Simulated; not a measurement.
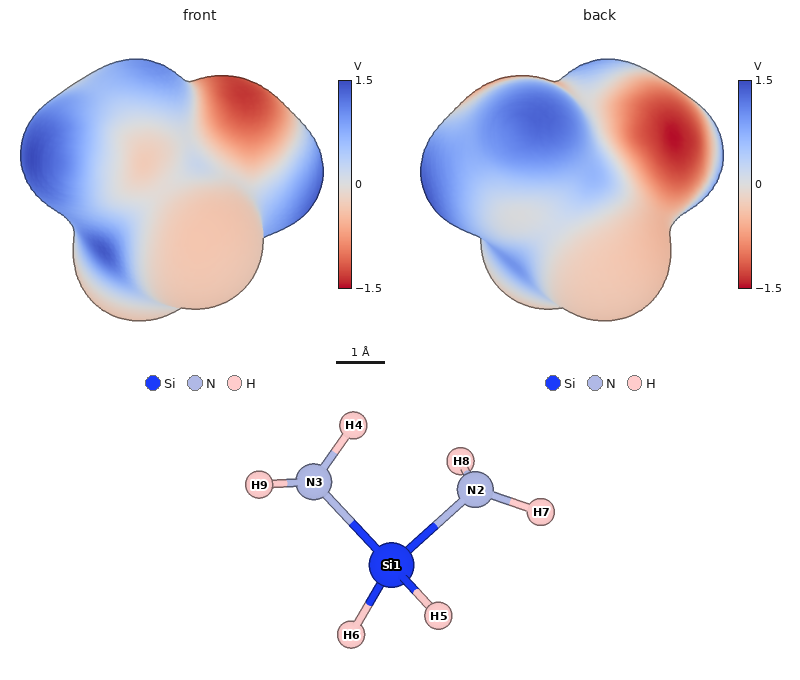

*H$_{6}$N$_{2}$Si. The molecular electrostatic potential painted on the density surface at 0.002 e/bohr³, seen from the front and from behind; red is negative and blue positive. The bare structure is drawn below in the same view.*

Not at a stationary point (largest force 1.0 eV/Å).

All numbers below come from an electronic-structure code, RKS B3LYP-D4/def2-SVP.

```xyz
9

Si   -0.6575   -0.0345   -0.2148
N     0.3812    1.0107    0.7956
N     0.5588   -1.2024   -0.5617
H     1.4226   -0.6716   -0.4519
H    -1.1672    0.8510   -1.3102
H    -1.8503   -0.6733    0.4219
H     0.1019    1.9858    0.8926
H     0.6253    0.6419    1.7148
H     0.5852   -1.9078   -1.2861
```

Q: Where is the surface potential most negative and most positive?

A: The most negative region (about −1.4 V, or −32 kcal/mol for a unit charge) lies over N3, the most positive (about +1.4 V, or +32 kcal/mol for a unit charge) over H9. N3 is a likely acceptor of a hydrogen bond.

Time and hardware: the B3LYP-D4/def2-SVP relaxation behind this (9 atoms in its input) needed 9.2 s on 2 threads of Intel Xeon 6975P-C (Granite Rapids), with a peak memory of 0.17 GiB. The host was shared, and the program was a development build.
